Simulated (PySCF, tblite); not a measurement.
# C₃H₃NO: protonation, NMR shifts, electronic excitations

Wanted: protonation, NMR shifts, electronic excitations for C₃H₃NO (`c1cnoc1`).

Programs: tblite 0.8.0 and PySCF 2.14.0, with routines of our own; each step states its level. All values are computed. Atoms count from 0.

### 1 The starting structure

8 atoms, charge 0, multiplicity 1; geometry from: start built from the parent or by distance geometry.

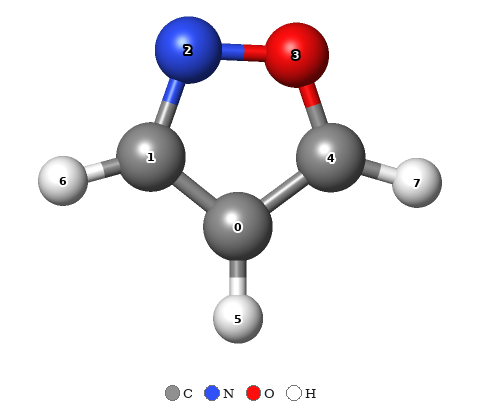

The starting geometry (carbon grey, nitrogen blue, oxygen red, hydrogen white).

### 2 Optimising the geometry with GFN2-xTB

What the job is given:

```
{"job": {"kind": "relax", "xc": "GFN2-xTB", "basis": "xTB"}, "charge": 0, "multiplicity": 1}
C      0.032300     0.671400    -0.290400
C      1.085600    -0.110800     0.010900
N      0.630900    -1.283300     0.530400
O     -0.682000    -1.223600     0.510100
C     -1.094000    -0.079100     0.059300
H      0.030900     1.687100    -0.719400
H      2.154500     0.150400    -0.103900
H     -2.140100     0.206800    -0.046000
```

Started as:

```
OMP_NUM_THREADS=1 python redox_run.py task.json out
```

The driver reads the jobs from task.json and runs them one after another.

Log:

```text
step      E/eV     max force
  0    -404.70520    3.373
  1    -404.91463    1.400
  2    -404.94519    0.579
  3    -404.95803    0.408
  4    -404.96690    0.264
  5    -404.97275    0.293
  6    -404.97755    0.309
  7    -404.98079    0.144
  8    -404.98178    0.073
  9    -404.98218    0.053
 10    -404.98235    0.029
 11    -404.98239    0.010
```

Step by step:

```
step  energy from step 0 (eV)  largest force (eV/Å)
   0                   0.0000                3.3733
   1                  -0.2094                1.4002
   2                  -0.2400                0.5791
   3                  -0.2528                0.4081
   4                  -0.2617                0.2640
   5                  -0.2676                0.2928
   6                  -0.2724                0.3089
   7                  -0.2756                0.1442
   8                  -0.2766                0.0729
   9                  -0.2770                0.0528
  10                  -0.2772                0.0287
  11                  -0.2772                0.0101
```

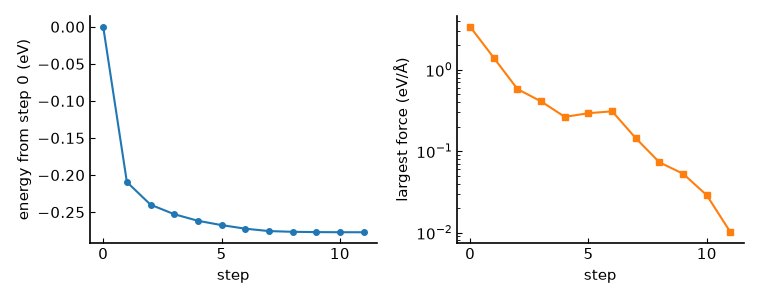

Energy and force, step by step.

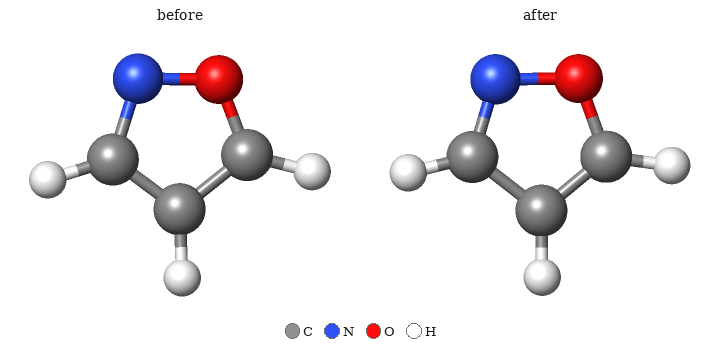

Before and after, at one scale.

Close pairs (by a distance rule), those that changed most:

```
 bond  before (Å)  after (Å)  change (Å)
C0–C1       1.346      1.414      +0.068
C1–N2       1.361      1.303      -0.058
O3–C4       1.297      1.334      +0.037
C1–H6       1.106      1.071      -0.035
C0–C4       1.398      1.363      -0.035
N2–O3       1.314      1.349      +0.035
C0–H5       1.103      1.069      -0.034
C4–H7       1.090      1.072      -0.018
```

The final coordinates are the input of the step that follows.

### 3 Harmonic vibrations with GFN2-xTB

What the job is given:

```
{"job": {"kind": "ir", "xc": "GFN2-xTB", "basis": "xTB"}, "charge": 0, "multiplicity": 1}
C      0.000418     0.719299    -0.308115
C      1.088783    -0.120391     0.023842
N      0.667773    -1.253720     0.508940
O     -0.680738    -1.209134     0.515803
C     -1.083877    -0.033802     0.030346
H      0.027670     1.703774    -0.723970
H      2.137922     0.071201    -0.075427
H     -2.139837     0.141597    -0.020548
```

Log:

```text
mode    cm-1     km/mol
  1     593.2      6.60
  2     638.1      0.90
  3     803.7      8.73
  4     827.8      7.13
  5     874.0      1.10
  6     874.3      0.06
  7     891.9      1.71
  8     989.0     75.83
  9    1040.6      2.11
 10    1094.0     12.21
 11    1108.2     20.42
 12    1203.4     24.66
 13    1348.1      9.08
 14    1413.5     41.28
 15    1553.1     25.18
 16    3174.8      1.38
 17    3185.3      9.36
 18    3204.1      9.92
ZPE 148.439  H(298)-E 160.411  G(298)-E 79.659 kJ/mol  S 270.84 J/(mol K)
```

Which atoms move in the most intense modes:

```
cm⁻¹  km/mol                               atoms
 989    75.8  N2 34 %, O3 24 %, H6 21 %, H7 17 %
1094    12.2  H7 29 %, H6 27 %, O3 19 %, C4 16 %
1108    20.4  H7 29 %, O3 19 %, H6 19 %, N2 16 %
1203    24.7  O3 25 %, C4 24 %, H6 17 %, C1 13 %
1414    41.3  N2 26 %, C4 26 %, C1 22 %, C0 21 %
1553    25.2  C1 31 %, C4 24 %, C0 21 %, N2 17 %
3185     9.4                             H6 86 %
3204     9.9                             H5 81 %
```

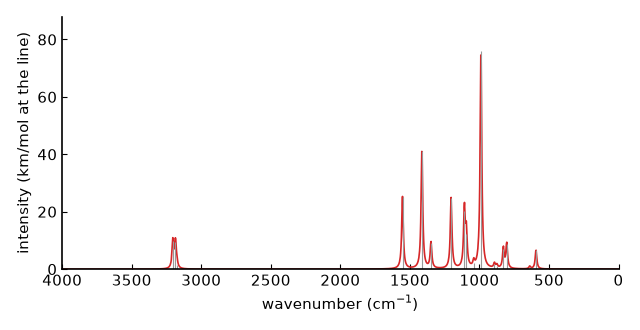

The infrared spectrum from these modes, unscaled. Lines are broadened to a width of 14 cm⁻¹ (Lorentzian).

### 4 Optimising the geometry at PBE0-D3(BJ)/def2-SVP

The job, as its differences from that of step 3:

```diff
@@ -1,2 +1,2 @@
-{"job": {"kind": "ir", "xc": "GFN2-xTB", "basis": "xTB"}, "charge": 0, "multiplicity": 1}
+{"job": {"xc": "PBE0", "basis": "def2-SVP", "d3": "d3bj", "grid": 1, "kind": "geom"}, "charge": 0, "multiplicity": 1}
 C      0.000418     0.719299    -0.308115
```

Log:

```text
step   0  E = -245.57978471  max force = 0.015204
step   1  E = -245.58083494  max force = 0.003626
step   2  E = -245.58085761  max force = 0.000222
step   3  E = -245.58086356  max force = 0.000987
step   4  E = -245.58087055  max force = 0.001891
step   5  E = -245.58087444  max force = 0.000740
step   6  E = -245.58087492  max force = 0.000119
optimisation converged
```

It took 14 s on 1 thread of Arm Neoverse V2, shared host.

The steps of the relaxation:

```
step  energy from step 0 (eV)  largest force component (eV/Å)
   0                   0.0000                          0.7818
   1                  -0.0286                          0.1865
   2                  -0.0292                          0.0114
   3                  -0.0294                          0.0508
   4                  -0.0295                          0.0972
   5                  -0.0297                          0.0381
   6                  -0.0297                          0.0061
```

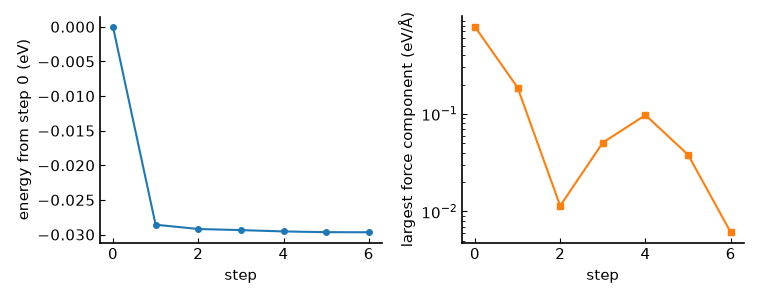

Energy and force, step by step.

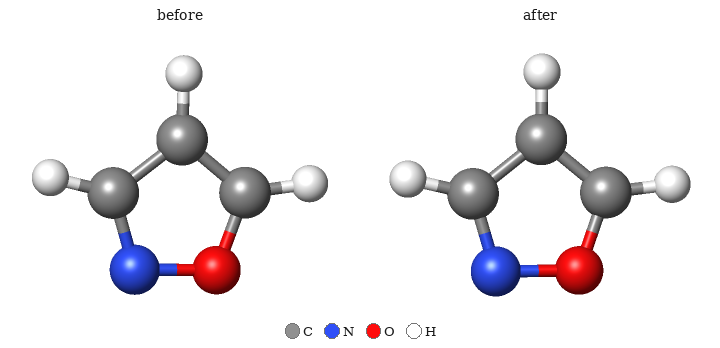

The geometry before (left) and after (right).

Close pairs (by a distance rule), those that changed most:

```
 bond  before (Å)  after (Å)  change (Å)
C1–H6       1.071      1.090      +0.019
C0–H5       1.069      1.086      +0.017
C4–H7       1.072      1.088      +0.016
N2–O3       1.349      1.361      +0.012
C0–C1       1.414      1.422      +0.007
C1–N2       1.303      1.307      +0.004
O3–C4       1.334      1.332      -0.002
C0–C4       1.363      1.361      -0.002
```

The final coordinates are the input of the step that follows.

```
                         at the end point                value
  point group (found at 0.08 Å tolerance)                   Cs
rotational constants (GHz, main isotopes)  9.924, 9.736, 4.915
                        dipole moment (D)                 2.90
```

### 5 Harmonic vibrations (C3H3NO): PBE0-D3(BJ)/def2-SVP

What the job is given:

```
{"job": {"xc": "PBE0", "basis": "def2-SVP", "d3": "d3bj", "grid": 2, "kind": "hessian"}, "charge": 0, "multiplicity": 1}
C      0.002322     0.752460    -0.238375
C      1.085044    -0.113746     0.075280
N      0.669459    -1.302355     0.426337
O     -0.689042    -1.256854     0.355428
C     -1.081867    -0.045504    -0.036251
H      0.028843     1.789954    -0.558672
H      2.155252     0.091566     0.056123
H     -2.155664     0.104939    -0.127542
```

Log:

```text
coarse grid: 7272 points
cycle   1  E = -245.5170587260  dE =  9.217e-01  |g| = 3.456e-01  |ddm| = 3.240e+00
cycle   2  E = -245.5104719084  dE =  6.587e-03  |g| = 4.071e-01  |ddm| = 5.750e-01
cycle   3  E = -245.5412295337  dE = -3.076e-02  |g| = 9.859e-02  |ddm| = 3.258e-01
cycle   4  E = -245.5427250156  dE = -1.495e-03  |g| = 3.961e-02  |ddm| = 8.946e-02
cycle   5  E = -245.5430995551  dE = -3.745e-04  |g| = 7.949e-03  |ddm| = 4.209e-02
cycle   6  E = -245.5431144041  dE = -1.485e-05  |g| = 2.771e-03  |ddm| = 9.371e-03
cycle   7  E = -245.5431160775  dE = -1.673e-06  |g| = 6.188e-04  |ddm| = 2.602e-03
final grid: 71944 points
cycle   8  E = -245.5808544754  dE = -5.815e-06  |g| = 9.906e-03  |ddm| = 1.764e-02
cycle   9  E = -245.5808132456  dE =  4.123e-05  |g| = 1.775e-02  |ddm| = 1.824e-02
cycle  10  E = -245.5808731998  dE = -5.995e-05  |g| = 1.505e-03  |ddm| = 1.244e-02
cycle  11  E = -245.5808737623  dE = -5.626e-07  |g| = 2.597e-04  |ddm| = 1.580e-03
cycle  12  E = -245.5808737767  dE = -1.431e-08  |g| = 1.111e-04  |ddm| = 3.056e-04
cycle  13  E = -245.5808737792  dE = -2.535e-09  |g| = 3.989e-05  |ddm| = 1.138e-04
cycle  14  E = -245.5808737795  dE = -3.637e-10  |g| = 1.317e-05  |ddm| = 4.728e-05
cycle  15  E = -245.5808737796  dE = -3.604e-11  |g| = 1.631e-06  |ddm| = 1.174e-05
converged SCF energy = -245.5808737796

mode    cm-1
  1     622.4
  2     669.7
  3     788.9
  4     887.2
  5     924.0
  6     934.0
  7     940.0
  8     976.9
  9    1046.8
 10    1145.4
 11    1182.1
 12    1265.4
 13    1427.1
 14    1510.8
 15    1637.9
 16    3271.9
 17    3292.7
 18    3316.0
ZPE 154.554  H(298)-E 166.286  G(298)-E 85.824 kJ/mol  S 269.87 J/(mol K)
```

Wall time 70 s (1 thread of Arm Neoverse V2, shared host); peak memory 1.3 GiB.

Zero-point energy 154.55 kJ/mol (xTB gave 148.44).

### 6 Single point (C3H3NO): wB97X-D3(BJ)/def2-TZVP

Geometry: PBE0-D3(BJ)/def2-SVP.

The job, as its differences from that of step 5:

```diff
@@ -1,2 +1,2 @@
-{"job": {"xc": "PBE0", "basis": "def2-SVP", "d3": "d3bj", "grid": 2, "kind": "hessian"}, "charge": 0, "multiplicity": 1}
+{"job": {"kind": "sp", "xc": "wB97X", "basis": "def2-TZVP", "d3": "d3bj", "grid": 2}, "charge": 0, "multiplicity": 1}
 C      0.002322     0.752460    -0.238375
```

Log:

```text
coarse grid: 7272 points
cycle   1  E = -246.1757080531  dE =  1.147e+00  |g| = 4.286e-01  |ddm| = 2.369e+00
cycle   2  E = -246.1919889076  dE = -1.628e-02  |g| = 3.927e-01  |ddm| = 4.918e-01
cycle   3  E = -246.2171368054  dE = -2.515e-02  |g| = 8.597e-02  |ddm| = 2.103e-01
cycle   4  E = -246.2184382051  dE = -1.301e-03  |g| = 2.709e-02  |ddm| = 8.151e-02
cycle   5  E = -246.2186043020  dE = -1.661e-04  |g| = 9.944e-03  |ddm| = 3.592e-02
cycle   6  E = -246.2186313815  dE = -2.708e-05  |g| = 1.869e-03  |ddm| = 1.608e-02
cycle   7  E = -246.2186332424  dE = -1.861e-06  |g| = 1.258e-03  |ddm| = 5.132e-03
final grid: 71944 points
cycle   8  E = -246.2083001298  dE = -3.189e-05  |g| = 4.526e-03  |ddm| = 2.989e-02
cycle   9  E = -246.2082987769  dE =  1.353e-06  |g| = 5.408e-03  |ddm| = 4.491e-03
cycle  10  E = -246.2083034909  dE = -4.714e-06  |g| = 4.171e-04  |ddm| = 2.426e-03
cycle  11  E = -246.2083035236  dE = -3.271e-08  |g| = 2.128e-04  |ddm| = 4.185e-04
cycle  12  E = -246.2083035355  dE = -1.188e-08  |g| = 4.064e-05  |ddm| = 1.638e-04
cycle  13  E = -246.2083035361  dE = -6.010e-10  |g| = 1.373e-05  |ddm| = 5.580e-05
converged SCF energy = -246.2083035361
```

Wall time 8.6 s (1 thread of Arm Neoverse V2, shared host); peak memory 0.62 GiB.

The fields below are evaluated on a grid from the run's orbitals.

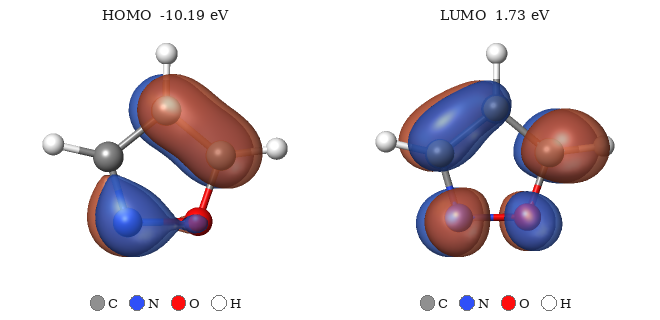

Frontier orbitals at wB97X/def2-TZVP; each surface holds 70 % of the orbital's density, blue and red mark the sign.

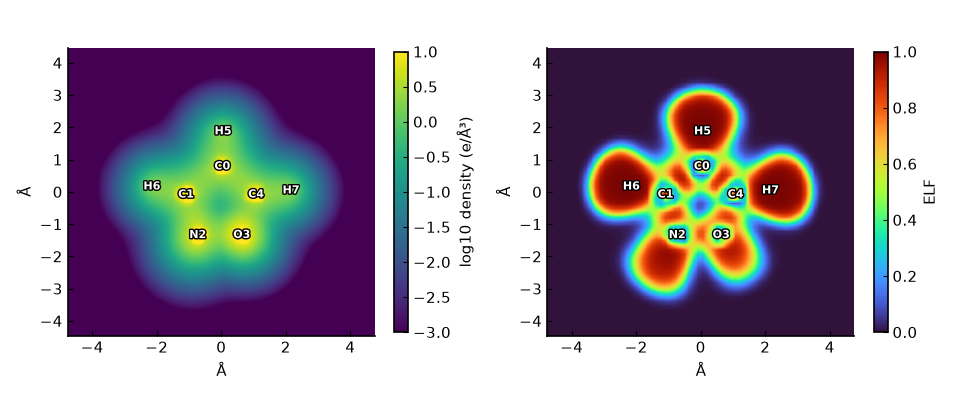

Density (left) and ELF (right) in a plane through or near 8 of the atoms.

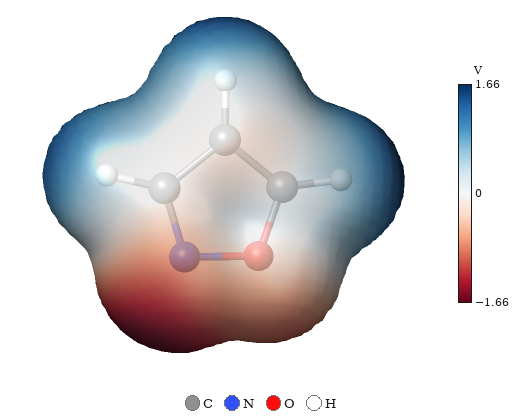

Electrostatic potential on the surface of density 0.002 e/bohr³; red is low, blue high. It runs from -1.66 V near N2 to 1.56 V near H7.

### 7 Geometry optimisation with GFN2-xTB

This step treats C3H4NO+, `c1c[nH+]oc1`.

What the job is given:

```
{"job": {"kind": "relax", "xc": "GFN2-xTB", "basis": "xTB"}, "charge": 1, "multiplicity": 1}
C      0.018600     0.746300    -0.243700
C      1.074300    -0.105100     0.052300
N      0.686900    -1.310000     0.429500
O     -0.691500    -1.242200     0.334800
C     -1.085100    -0.049300    -0.024900
H      0.017800     1.788200    -0.567500
H      2.155700     0.097400     0.045100
H     -2.144200     0.114000    -0.122500
H      0.720500    -1.417400     1.458600
```

Log:

```text
step      E/eV     max force
  0    -405.62916    3.054
  1    -405.81392    1.695
  2    -405.94185    1.427
  3    -406.08454    1.199
  4    -406.22555    1.738
  5    -406.37403    1.759
  6    -406.47402    1.083
  7    -406.54403    0.793
  8    -406.58949    1.120
  9    -406.62683    0.936
 10    -406.67120    0.544
 11    -406.69348    0.311
 12    -406.69997    0.259
 13    -406.70624    0.233
 14    -406.70954    0.162
 15    -406.71125    0.134
 16    -406.71267    0.142
 17    -406.71443    0.178
 18    -406.71610    0.163
 19    -406.71700    0.068
 20    -406.71734    0.059
 21    -406.71757    0.052
 22    -406.71784    0.067
 23    -406.71801    0.045
 24    -406.71808    0.020
 25    -406.71810    0.014
 26    -406.71811    0.011
 27    -406.71812    0.008
```

The steps of the relaxation:

```
step  energy from step 0 (eV)  largest force (eV/Å)
   0                   0.0000                3.0542
   1                  -0.1848                1.6948
   2                  -0.3127                1.4272
   3                  -0.4554                1.1992
   4                  -0.5964                1.7379
   5                  -0.7449                1.7589
   6                  -0.8449                1.0832
   7                  -0.9149                0.7931
   8                  -0.9603                1.1196
   9                  -0.9977                0.9363
  10                  -1.0420                0.5442
  11                  -1.0643                0.3112
  12                  -1.0708                0.2592
  13                  -1.0771                0.2335
  14                  -1.0804                0.1617
  15                  -1.0821                0.1337
  16                  -1.0835                0.1418
  17                  -1.0853                0.1784
  18                  -1.0869                0.1631
  19                  -1.0878                0.0683
  20                  -1.0882                0.0594
  21                  -1.0884                0.0517
  22                  -1.0887                0.0668
  23                  -1.0888                0.0450
  24                  -1.0889                0.0197
  25                  -1.0889                0.0136
  26                  -1.0890                0.0115
  27                  -1.0890                0.0084
```

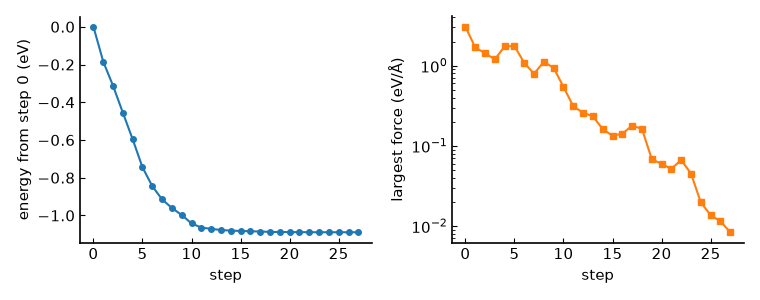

Energy and force, step by step.

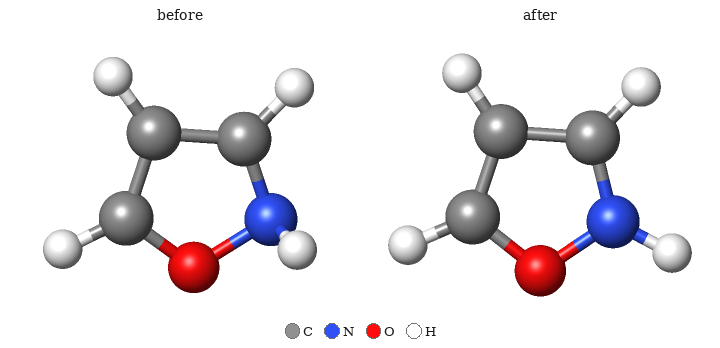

The geometry before (left) and after (right).

Close pairs (by a distance rule), those that changed most:

```
 bond  before (Å)  after (Å)  change (Å)
N2–O3       1.383      1.340      -0.044
C1–H6       1.100      1.075      -0.025
C0–H5       1.091      1.072      -0.019
N2–H8       1.035      1.017      -0.018
O3–C4       1.307      1.317      +0.010
C0–C1       1.388      1.397      +0.009
C4–H7       1.076      1.077      +0.001
C1–N2       1.321      1.320      -0.001
```

The final coordinates are the input of the step that follows.

### 8 Infrared spectrum with GFN2-xTB

What the job is given:

```
{"job": {"kind": "ir", "xc": "GFN2-xTB", "basis": "xTB"}, "charge": 1, "multiplicity": 1}
C     -0.000898     0.746414    -0.315993
C      1.065847    -0.007979     0.178688
N      0.566066    -1.116336     0.691632
O     -0.767238    -1.132021     0.562209
C     -1.116581    -0.015628    -0.042618
H      0.041266     1.702649    -0.797773
H      2.118780     0.209783     0.176514
H     -2.164015     0.147069    -0.234096
H      1.009773    -1.912062     1.143244
```

Log:

```text
mode    cm-1     km/mol
  1     575.7     11.47
  2     597.8      2.05
  3     636.0    123.58
  4     830.6     58.56
  5     856.5      9.62
  6     867.4      2.05
  7     870.8      4.58
  8     880.9      0.10
  9     988.7     89.51
 10    1034.6     26.02
 11    1075.6     21.96
 12    1101.1      8.27
 13    1151.8      6.47
 14    1217.7     59.26
 15    1364.3     80.32
 16    1402.0     13.36
 17    1503.3     10.20
 18    3127.6     84.63
 19    3143.2     35.74
 20    3188.5     48.31
 21    3337.8    229.31
ZPE 177.956  H(298)-E 190.416  G(298)-E 108.808 kJ/mol  S 273.71 J/(mol K)
```

Which atoms move in the most intense modes:

```
cm⁻¹  km/mol                               atoms
 636   123.6                             H8 88 %
 831    58.6  H7 38 %, H6 24 %, H5 18 %, C4 12 %
 989    89.5  H6 29 %, H7 25 %, O3 19 %, N2 19 %
1218    59.3           C4 33 %, O3 32 %, C1 13 %
1364    80.3  C4 28 %, C0 26 %, N2 21 %, C1 15 %
3128    84.6                             H7 90 %
3188    48.3                             H5 88 %
3338   229.3                             H8 93 %
```

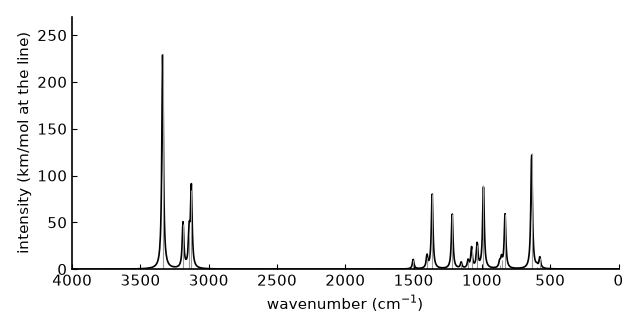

The infrared spectrum from these modes, unscaled. Lines are broadened to a width of 14 cm⁻¹ (Lorentzian).

### 9 Optimising the geometry at PBE0-D3(BJ)/def2-SVP

This step treats C3H4NO+, `c1c[nH+]oc1`.

The job, as its differences from that of step 8:

```diff
@@ -1,2 +1,2 @@
-{"job": {"kind": "ir", "xc": "GFN2-xTB", "basis": "xTB"}, "charge": 1, "multiplicity": 1}
+{"job": {"xc": "PBE0", "basis": "def2-SVP", "d3": "d3bj", "grid": 1, "kind": "geom"}, "charge": 1, "multiplicity": 1}
 C     -0.000898     0.746414    -0.315993
```

Log:

```text
step   0  E = -245.92017517  max force = 0.018809
step   1  E = -245.92131828  max force = 0.006000
step   2  E = -245.92141482  max force = 0.000568
step   3  E = -245.92141731  max force = 0.000256
optimisation converged
```

Run time: 9.4 s. Hardware: 1 thread of Arm Neoverse V2, shared host.

The steps of the relaxation:

```
step  energy from step 0 (eV)  largest force component (eV/Å)
   0                   0.0000                          0.9672
   1                  -0.0311                          0.3085
   2                  -0.0337                          0.0292
   3                  -0.0338                          0.0132
```

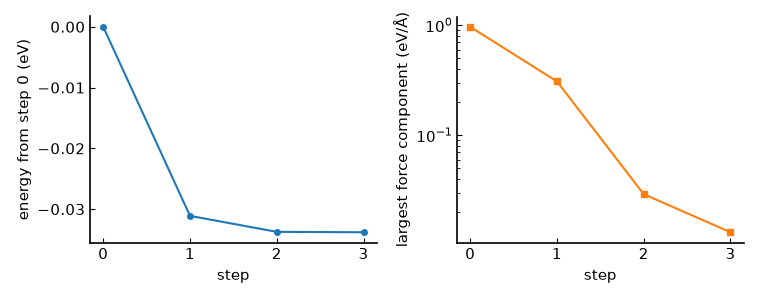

Energy and force, step by step.

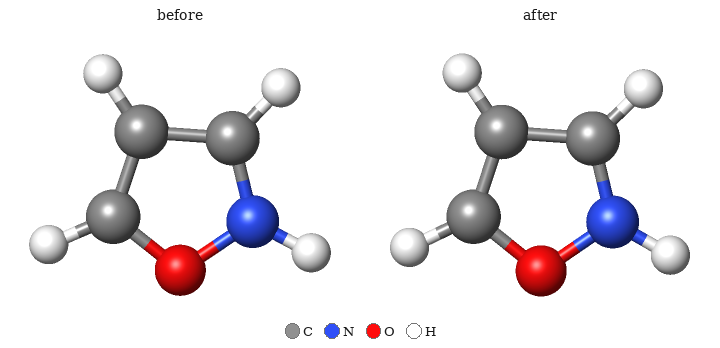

Before and after, at one scale.

Close pairs (by a distance rule), those that changed most:

```
 bond  before (Å)  after (Å)  change (Å)
C0–H5       1.072      1.088      +0.016
C1–H6       1.075      1.092      +0.016
C4–H7       1.077      1.091      +0.013
O3–C4       1.317      1.329      +0.012
N2–O3       1.340      1.332      -0.008
C0–C4       1.378      1.372      -0.006
C0–C1       1.397      1.402      +0.005
N2–H8       1.017      1.021      +0.004
```

The end geometry stands in the next job.

```
                         at the end point                value
  point group (found at 0.08 Å tolerance)                   Cs
rotational constants (GHz, main isotopes)  9.567, 9.397, 4.741
```

[end of part 1 of 4]
